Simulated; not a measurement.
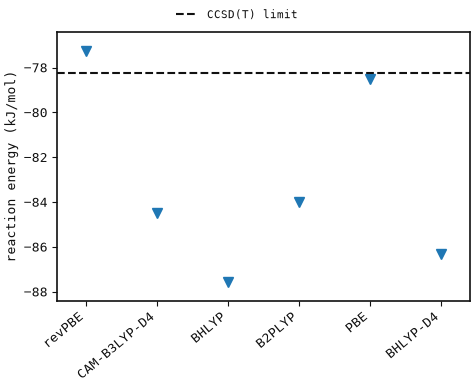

Electronic reaction energy of CH₇BGaN (C[B](N)[GaH2]) + H₂S (S) → CH₆BNS (CB(N)S) + GaH₃ ([GaH3]) (SMILES in brackets) at several levels (functionals in def2-TZVPP unless a basis is named), isolated molecules at PBE0-D4 triple-zeta geometries, minima by their frequencies, no zero-point or thermal terms. The line is frozen-core CCSD(T) at the basis limit (MP2 extrapolated from triple and quadruple zeta, plus CCSD(T) less MP2 in a smaller set). B2PLYP holds a correlation term that converges slowly with the basis, so part of the distance to the limit is basis error. No dispersion term is added to revPBE, BHLYP, B2PLYP and PBE.

**What do zero-point energy and temperature add?**

Zero-point change 0.7 kJ/mol; at 298.15 K and 1 bar the CCSD(T) limit plus thermal terms gives an enthalpy of reaction of −79.8 and a free energy of −75.0 kJ/mol (harmonic PBE0-D4 modes, ideal gas).

**What range do the values span, the line included?**

From −87.6 kJ/mol (BHLYP) to −77.3 kJ/mol (revPBE).

Note: no scalar relativity up to krypton; outer-core shells are correlated without core-valence functions, which makes the correlated values less sure.
